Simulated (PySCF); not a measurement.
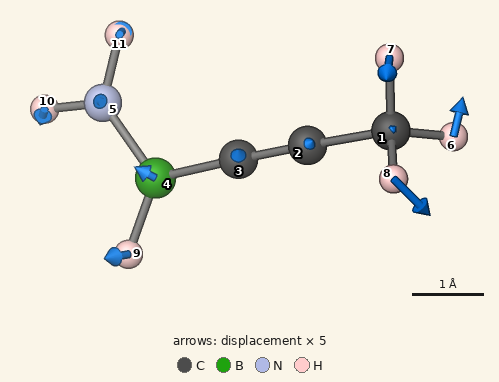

This is a relaxation of C₃H₆BN. The starting structure is drawn; blue arrows show the displacements, 5 times their true length. The two geometries are superimposed by the best rigid fit.

A ball-and-stick model, seen at a tilt.

The start comes from GFN2-xTB. Its atoms were then displaced at random by about 0.01 Å.

These are results of PySCF 2.14.0, density-fitted response routines, PBE0-D3(BJ)/def2-SVP geometry optimisation, gas phase, not measurements. 

**Atoms of which element are displaced furthest, and by how much?**

Hydrogen: up to 0.17 Å, against 0.07 Å for boron.

**Describe the change and its energy.**

The energy falls by 3.17 kcal/mol in 6 geometry steps. The largest move after the best rigid fit is that of H8, 0.17 Å. Largest moves by element: H 0.17 Å, B 0.07 Å, C 0.05 Å, N 0.05 Å. Among the contacts that change: C3–B4 1.465 → 1.530 Å, C1–H8 1.064 → 1.101 Å, B4–H9 1.177 → 1.211 Å, C1–C2 1.467 → 1.452 Å. Bond angles that change, for instance: H6–C1–H8 110.8° → 107.6°, C3–B4–H9 123.4° → 120.6°, B4–N5–H10 125.5° → 122.7°. The run took 15 s on 1 thread of Arm Neoverse V2 (shared host).
